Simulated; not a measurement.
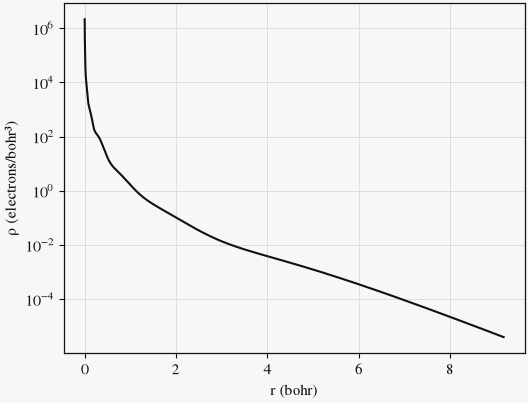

The actinium ion Ac⁺ in the configuration [Rn] 7s2. Computed with the in-house radial solver: Dirac Kohn-Sham, exchange-only LDA, spin-unpolarised, spherical densities, finite nucleus.

The plot shows the electron density ρ(r) on a logarithmic scale.

Read the plot.

The density falls from 2.1×10⁶ electrons/bohr³ at the inner end (r = 0.00056 bohr) to 0.001 at r = 5.17 bohr, a common measure of the size of an atom or ion. The highest occupied orbital, 7s (⟨r⟩ = 3.99 bohr, −8.51 eV), is also the most diffuse and sets the fall-off far out: over the last part drawn ln ρ falls by 1.5 per bohr, against 2√(−2ε) = 1.6 for the pure exponential. The steps in the slope mark the shells; the radial density has its minima at 0.019, 0.078 and 0.22 bohr.

The run behind this took 0.24 s of wall time on one thread (processor not recorded).
